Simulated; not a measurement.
# Phonon sideband, S = 61.6

A model of a colour centre with displaced harmonic modes; the modes are chosen for illustration and stand for no material. The left panel shows three vibrations and how strongly an electronic transition excites each, the right one the spectrum that follows at 200 K. The transition without any vibration lies at 8.048 eV (dashed).

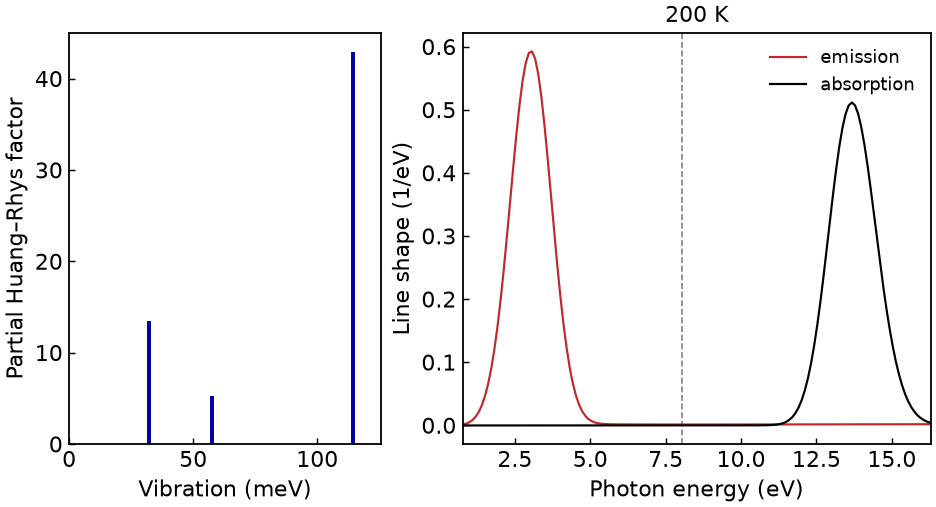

The Huang–Rhys factors add up to 61.63, the mean number of quanta that the transition leaves behind at low temperature. The mode at 114.3 meV carries the largest part of the relaxation energy, which is 5.64 eV in all. At absolute zero the zero-phonon line has a share exp(−61.63) = 1.7 × 10⁻²⁷ of the line shape, before the factor of the photon energy that emission and absorption add, so the spectrum is all sideband. Emission peaks at 3.066 eV and absorption at 13.674 eV, on either side of the zero-phonon line.

Unless a measurement is named, the values are calculated.

Measured cost: 2.4 s on 1 thread of Arm Neoverse N1, shared host (sum-sidebands (post-processing)).
